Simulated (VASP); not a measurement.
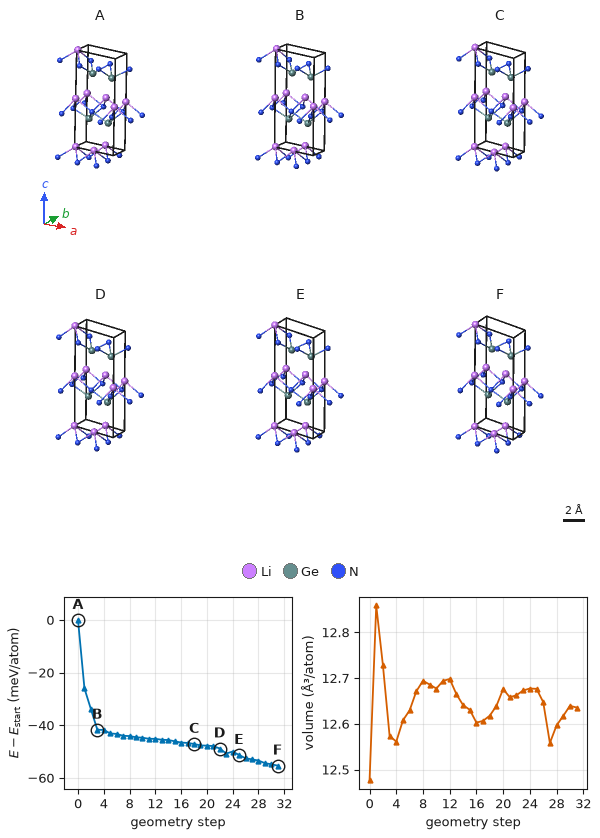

Frames of a relaxation of crystalline LiGeN (a generated structure, set up in P1), marked on the history of the run. Style: ball-and-stick. Shown: the cell of the calculation, slightly off an axis.

The run lets cell and atoms move.

Method: Kohn-Sham DFT of a periodic cell, PBE, VASP PAW PBE potentials, recommended in VASP.

Input
```
SYSTEM = LiGeN
  PREC = Normal
  ENCUT = 520
  EDIFF = 1E-5
  ISMEAR = 0
  SIGMA = 0.05
  LREAL = Auto
  LASPH = .True.
  NELM = 80
  ALGO = Fast
  ISIF = 3
  LWAVE = .False.
  LCHARG = .False.
  GGA = PE
  IBRION = 2
  NSW = 110
  EDIFFG = -0.03
  ISYM = 0
  KPAR = 4
```

Run as
```bash
cat potpaw_PBE.64/Li_sv/POTCAR potpaw_PBE.64/Ge_d/POTCAR potpaw_PBE.64/N/POTCAR > POTCAR
mpirun -np 4 vasp_std > vasp.out
```

### What happens along the run?

The run was cut off at its time limit before the relaxation converged, so the last structure is only a point on the way. The energy falls by 55.3 meV per atom in 31 geometry steps. Largest force component: 1.8 eV/Å at the start, 0.11 eV/Å at the end. The pressure goes from 2.72 to −0.11 GPa. The largest moves relative to the cell, 0.33 Å, are those of Li and Ge atoms. By element the largest moves are Ge 0.33 Å, Li 0.33 Å, N 0.15 Å. The volume changes by +1.3 %, with a 6.012 → 6.023 Å (+0.2 %), b 3.010 → 3.016 Å (+0.2 %), c 9.506 → 9.930 Å (+4.5 %), α 86.7° → 77.1°, β 91.5° → 101.2°, γ 119.3° → 119.9°. Some distances before and after: Li–N 2.088 → 2.257 Å, Ge–N 2.169 → 2.011 Å, Ge–N 1.869 → 2.016 Å, Ge–N 1.894 → 2.005 Å. Among the angles between lasting bonds that change: Ge–N–Ge 105.8° → 96.6°, Li–N–Ge 81.5° → 89.7°, Li–N–Ge 168.4° → 175.2°. The space group stays P1 (No. 1). From step 0 to 3: an N atom moves most (0.09 Å), volume +0.8 %, energy −41.7 meV per atom. From step 3 to 18: a Li atom moves most (0.13 Å), volume +0.4 %, energy −5.4 meV per atom. From step 18 to 22: Li and Ge atoms move most (0.06 Å), volume +0.4 %, energy −1.7 meV per atom. From step 22 to 25: a Ge atom moves most (0.07 Å), volume +0.1 %, energy −2.5 meV per atom. From step 25 to 31: a Li atom moves most (0.11 Å), volume −0.3 %, energy −4.0 meV per atom.

```json
{"step": "0", "E − E(0), meV/atom": "0.00", "largest force component, eV/Å": "1.8105", "pressure, GPa": "2.72", "volume, Å³/atom": "12.477"}
{"step": "1", "E − E(0), meV/atom": "-25.99", "largest force component, eV/Å": "1.5151", "pressure, GPa": "-3.28", "volume, Å³/atom": "12.859"}
{"step": "2", "E − E(0), meV/atom": "-33.83", "largest force component, eV/Å": "0.6243", "pressure, GPa": "-1.52", "volume, Å³/atom": "12.728"}
{"step": "3", "E − E(0), meV/atom": "-41.68", "largest force component, eV/Å": "0.2326", "pressure, GPa": "0.31", "volume, Å³/atom": "12.574"}
{"step": "4", "E − E(0), meV/atom": "-41.73", "largest force component, eV/Å": "0.1971", "pressure, GPa": "0.50", "volume, Å³/atom": "12.561"}
{"step": "5", "E − E(0), meV/atom": "-43.08", "largest force component, eV/Å": "0.1307", "pressure, GPa": "0.24", "volume, Å³/atom": "12.608"}
{"step": "6", "E − E(0), meV/atom": "-43.25", "largest force component, eV/Å": "0.2009", "pressure, GPa": "0.12", "volume, Å³/atom": "12.630"}
{"step": "7", "E − E(0), meV/atom": "-43.98", "largest force component, eV/Å": "0.0889", "pressure, GPa": "-0.07", "volume, Å³/atom": "12.671"}
{"step": "8", "E − E(0), meV/atom": "-44.07", "largest force component, eV/Å": "0.1442", "pressure, GPa": "-0.22", "volume, Å³/atom": "12.694"}
{"step": "9", "E − E(0), meV/atom": "-44.53", "largest force component, eV/Å": "0.1055", "pressure, GPa": "-0.01", "volume, Å³/atom": "12.686"}
{"step": "10", "E − E(0), meV/atom": "-44.70", "largest force component, eV/Å": "0.1692", "pressure, GPa": "0.15", "volume, Å³/atom": "12.677"}
{"step": "11", "E − E(0), meV/atom": "-45.11", "largest force component, eV/Å": "0.0759", "pressure, GPa": "-0.21", "volume, Å³/atom": "12.694"}
{"step": "12", "E − E(0), meV/atom": "-45.13", "largest force component, eV/Å": "0.1044", "pressure, GPa": "-0.31", "volume, Å³/atom": "12.698"}
{"step": "13", "E − E(0), meV/atom": "-45.47", "largest force component, eV/Å": "0.0922", "pressure, GPa": "-0.08", "volume, Å³/atom": "12.665"}
{"step": "14", "E − E(0), meV/atom": "-45.58", "largest force component, eV/Å": "0.1232", "pressure, GPa": "0.09", "volume, Å³/atom": "12.641"}
{"step": "16", "E − E(0), meV/atom": "-46.54", "largest force component, eV/Å": "0.2080", "pressure, GPa": "0.51", "volume, Å³/atom": "12.603"}
{"step": "17", "E − E(0), meV/atom": "-46.69", "largest force component, eV/Å": "0.2127", "pressure, GPa": "0.45", "volume, Å³/atom": "12.607"}
{"step": "18", "E − E(0), meV/atom": "-47.07", "largest force component, eV/Å": "0.2298", "pressure, GPa": "0.31", "volume, Å³/atom": "12.618"}
{"step": "19", "E − E(0), meV/atom": "-47.62", "largest force component, eV/Å": "0.2631", "pressure, GPa": "0.02", "volume, Å³/atom": "12.639"}
{"step": "20", "E − E(0), meV/atom": "-47.72", "largest force component, eV/Å": "0.3493", "pressure, GPa": "-0.48", "volume, Å³/atom": "12.676"}
{"step": "21", "E − E(0), meV/atom": "-47.86", "largest force component, eV/Å": "0.2964", "pressure, GPa": "-0.18", "volume, Å³/atom": "12.658"}
{"step": "22", "E − E(0), meV/atom": "-48.81", "largest force component, eV/Å": "0.2451", "pressure, GPa": "-0.23", "volume, Å³/atom": "12.663"}
{"step": "23", "E − E(0), meV/atom": "-50.72", "largest force component, eV/Å": "0.2800", "pressure, GPa": "-0.40", "volume, Å³/atom": "12.673"}
{"step": "24", "E − E(0), meV/atom": "-49.95", "largest force component, eV/Å": "0.5531", "pressure, GPa": "-0.54", "volume, Å³/atom": "12.677"}
{"step": "25", "E − E(0), meV/atom": "-51.29", "largest force component, eV/Å": "0.3465", "pressure, GPa": "-0.35", "volume, Å³/atom": "12.677"}
{"step": "27", "E − E(0), meV/atom": "-52.92", "largest force component, eV/Å": "0.4595", "pressure, GPa": "0.93", "volume, Å³/atom": "12.558"}
{"step": "28", "E − E(0), meV/atom": "-53.38", "largest force component, eV/Å": "0.2774", "pressure, GPa": "0.56", "volume, Å³/atom": "12.597"}
{"step": "29", "E − E(0), meV/atom": "-54.36", "largest force component, eV/Å": "0.1704", "pressure, GPa": "0.22", "volume, Å³/atom": "12.618"}
{"step": "30", "E − E(0), meV/atom": "-54.79", "largest force component, eV/Å": "0.1660", "pressure, GPa": "-0.11", "volume, Å³/atom": "12.640"}
{"step": "31", "E − E(0), meV/atom": "-55.32", "largest force component, eV/Å": "0.1092", "pressure, GPa": "-0.11", "volume, Å³/atom": "12.636"}
```

Limits of the set-up: layers or molecules are held without a dispersion correction, so their spacing is unreliable.

Timing: the PBE cell relaxation behind this (12 atoms in its input) was stopped at its time limit after 53 min of wall time on 4 MPI ranks of Intel Xeon Platinum 8488C (Sapphire Rapids). The host was shared, so the time is rough.
